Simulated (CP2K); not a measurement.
# C2H7BFSe− (SMILES [BH3-]C(F)[Se]C) at PM6

Aim: the energy difference between two shapes of C2H7BFSe− at PM6, from 2 runs. 

Program for the calculation: CP2K 2026.2.

2 further runs of the same task are left out: 2 set aside as unsound or not needed.

### 1 Starting point

C2H7BFSe−: 12 atoms, total charge -1, spin state singlet. SMILES: `[BH3-]C(F)[Se]C`. Geometry: a GFN2-xTB relaxation, a rough one for these elements and not checked as a minimum. This is one conformer, not always the lowest.

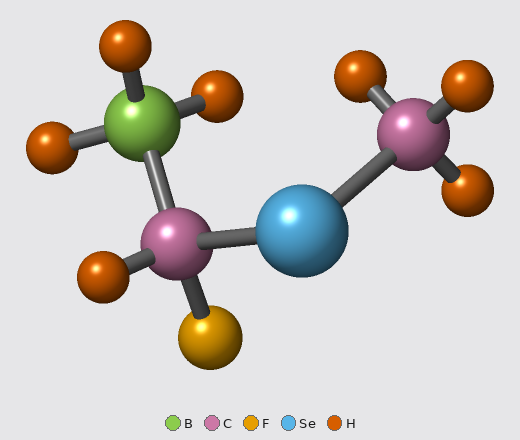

The structure, seen from a chosen angle (boron green, carbon pink, fluorine amber, selenium blue, hydrogen orange).

### 2 The energy at PM6

molecule.xyz reads:

```xyz
12

B     -1.215220    -0.192370     0.901040
C      0.325610    -0.797430     0.909310
F      0.458450    -2.051680     0.326840
Se     1.758970     0.325520     0.078810
C      0.798580     0.887920    -1.528480
H     -1.829360    -0.908220     1.660910
H     -1.174020     0.942430     1.321470
H     -1.709850    -0.237280    -0.202270
H      0.716660    -0.917740     1.931390
H      1.213960     1.830660    -1.878830
H     -0.238590     0.997360    -1.224680
H      0.894800     0.120820    -2.295510
```

molecule.inp reads:

```
&GLOBAL
   PROJECT_NAME molecule
   RUN_TYPE ENERGY
   PRINT_LEVEL MEDIUM
&END GLOBAL

&FORCE_EVAL
   METHOD QS
   &DFT
      CHARGE -1
      MULTIPLICITY 1
      &QS
         METHOD PM6
         EPS_DEFAULT 1.0E-10
         &SE
            &COULOMB
               CUTOFF [angstrom] 50
               RC_RANGE [angstrom] 0
            &END COULOMB
            &EXCHANGE
               CUTOFF [angstrom] 50
               RC_RANGE [angstrom] 0
            &END EXCHANGE
         &END SE
      &END QS
      &POISSON
         PERIODIC NONE
         POISSON_SOLVER ANALYTIC
      &END POISSON
      &SCF
         SCF_GUESS ATOMIC
         EPS_SCF 1.0E-06
         MAX_SCF 50
         &OT ON
            MINIMIZER CG
            PRECONDITIONER FULL_ALL
         &END OT
         &OUTER_SCF
            EPS_SCF 1.0E-06
            MAX_SCF 5
         &END OUTER_SCF
      &END SCF
      &PRINT
         &MOMENTS
            PERIODIC F
            REFERENCE COM
            MAX_MOMENT 1
         &END MOMENTS
         &MO_CUBES
            NLUMO 1
            NHOMO -1
            WRITE_CUBE F
         &END MO_CUBES
         &HIRSHFELD OFF
         &END HIRSHFELD
      &END PRINT
   &END DFT
   &SUBSYS
      &CELL
         ABC [angstrom] 11.6 11.9 12.2
         PERIODIC NONE
      &END CELL
      &TOPOLOGY
         COORD_FILE_NAME molecule.xyz
         COORD_FILE_FORMAT XYZ
         &CENTER_COORDINATES
         &END CENTER_COORDINATES
      &END TOPOLOGY
   &END SUBSYS
&END FORCE_EVAL
```

Started as:

```console
$ OMP_NUM_THREADS=1 cp2k.psmp -i molecule.inp > molecule.out 2>&1
```

Log:

```text
CP2K| version string:                                       CP2K version 2026.2
[...]
 GLOBAL| Method name                                                        CP2K
[...]
 GLOBAL| Run type                                                         ENERGY
[...]
                             - Atoms:                                         12
[...]
                             - Spherical basis functions:                     27
[...]
 Number of electrons:                                                         32
[...]
     1 OT CG       0.15E+00    0.0     0.27179657       -31.5379587125 -3.15E+01
[...]
     7 OT CG       0.39E+00    0.0     0.00000061       -37.1115503930 -3.51E-10
  *** SCF run converged in     7 steps ***
  Core-core repulsion energy [eV]:                           2130.60464452520455
  Core Hamiltonian energy [eV]:                             -1623.46047705561705
  Two-electron integral energy [eV]:                        -3034.00162144922888
  Electronic energy [eV]:                                   -3140.46128778023149
  Total energy [eV]:                                        -1009.85664325502660
  Atomic reference energy [eV]:                              1005.79530455006113
  Heat of formation [kcal/mol]:                               -93.65670288780228
[...]
 SE_DIPOLE| Moment [Debye]         -6.69218913      -1.40187370       2.32219777
 SE_DIPOLE| Derivative [a.u.]       0.00000000       0.00000000       0.00000000
 *** WARNING in qs_scf_post_se.F:140 :: Printing of MO cube files not ***
 *** implemented for Semi-Empirical method.                           ***
 ENERGY| Total FORCE_EVAL ( QS ) energy [hartree]            -37.111550392969534
[...]
```

Wall time 1.7 s (1 thread of Intel Xeon Platinum 8488C (Sapphire Rapids), shared host); peak memory 0.19 GiB.

### 3 The distorted shape, same level

molecule.xyz reads:

```xyz
12

B     -1.213752    -0.189506     0.888193
C      0.316597    -0.821008     0.922001
F      0.466368    -2.033286     0.341523
Se     1.720103     0.303948     0.092248
C      0.798818     0.883842    -1.539483
H     -1.807589    -0.902916     1.640086
H     -1.174732     0.961423     1.335779
H     -1.694005    -0.272136    -0.188028
H      0.711788    -0.911657     1.976465
H      1.179233     1.834810    -1.911877
H     -0.261553     0.978731    -1.194171
H      0.878837     0.147151    -2.312553
```

run.inp reads:

```
&GLOBAL
   PROJECT run
   RUN_TYPE ENERGY
   PRINT_LEVEL MEDIUM
&END GLOBAL

&FORCE_EVAL
   METHOD Quickstep
   &DFT
      CHARGE -1
      &QS
         METHOD PM6
         EPS_DEFAULT 1.0E-10
         &SE
            &COULOMB
               CUTOFF [angstrom] 50
               RC_RANGE [angstrom] 0
            &END COULOMB
            &EXCHANGE
               CUTOFF [angstrom] 50
               RC_RANGE [angstrom] 0
            &END EXCHANGE
         &END SE
      &END QS
      &POISSON
         PERIODIC NONE
         POISSON_SOLVER ANALYTIC
      &END POISSON
      &SCF
         SCF_GUESS ATOMIC
         EPS_SCF 1.0E-06
         MAX_SCF 50
         &OT
            MINIMIZER CG
            PRECONDITIONER FULL_ALL
         &END OT
         &OUTER_SCF
            EPS_SCF 1.0E-06
            MAX_SCF 5
         &END OUTER_SCF
      &END SCF
      &PRINT
         &MOMENTS
            PERIODIC F
            REFERENCE COM
            MAX_MOMENT 1
         &END MOMENTS
         &MO_CUBES
            NLUMO 1
            NHOMO -1
            WRITE_CUBE F
         &END MO_CUBES
         &HIRSHFELD OFF
         &END HIRSHFELD
      &END PRINT
   &END DFT
   &SUBSYS
      &CELL
         ABC 11.5 11.9 12.3
         PERIODIC NONE
      &END CELL
      &TOPOLOGY
         COORD_FILE_NAME molecule.xyz
         COORD_FILE_FORMAT XYZ
         &CENTER_COORDINATES
         &END CENTER_COORDINATES
      &END TOPOLOGY
   &END SUBSYS
&END FORCE_EVAL
```

Started as:

```console
$ OMP_NUM_THREADS=1 cp2k.psmp run.inp > run.out
```

Log:

```text
CP2K| version string:                                       CP2K version 2026.2
[...]
 GLOBAL| Method name                                                        CP2K
[...]
 GLOBAL| Run type                                                         ENERGY
[...]
                             - Atoms:                                         12
[...]
                             - Spherical basis functions:                     27
[...]
 Number of electrons:                                                         32
[...]
     1 OT CG       0.15E+00    0.0     0.27214854       -31.5304209435 -3.15E+01
[...]
     7 OT CG       0.41E+00    0.0     0.00000086       -37.1099059903 -6.58E-10
  *** SCF run converged in     7 steps ***
  Core-core repulsion energy [eV]:                           2138.76297091279184
  Core Hamiltonian energy [eV]:                             -1622.91074966425208
  Two-electron integral energy [eV]:                        -3051.32823606407374
  Electronic energy [eV]:                                   -3148.57486769628895
  Total energy [eV]:                                        -1009.81189678349722
  Atomic reference energy [eV]:                              1005.79530455006113
  Heat of formation [kcal/mol]:                               -92.62482465903410
[...]
 SE_DIPOLE| Moment [Debye]         -6.53413103      -1.18966890       2.20086852
 SE_DIPOLE| Derivative [a.u.]       0.00000000       0.00000000       0.00000000
 *** WARNING in qs_scf_post_se.F:140 :: Printing of MO cube files not ***
 *** implemented for Semi-Empirical method.                           ***
 ENERGY| Total FORCE_EVAL ( QS ) energy [hartree]            -37.109905990326681
[...]
```

Run time: 1.5 s. Hardware: 1 thread of Intel Xeon Platinum 8488C (Sapphire Rapids), shared host; peak memory 0.19 GiB.

### 4 Outcome

Level: PM6.

| quantity | value |
| --- | --- |
| first shape: total energy | -37.11155 Eh |
| first shape: heat of formation | -93.7 kcal/mol |
| distorted shape: total energy | -37.10991 Eh |
| distorted shape: heat of formation | -92.6 kcal/mol |
| energy change with the atoms displaced | 0.045 eV |

**Reading.** With the atoms displaced the energy rises by 0.04 eV (4.3 kJ/mol). The first shape isn't relaxed at this level, so the change isn't measured from a minimum.
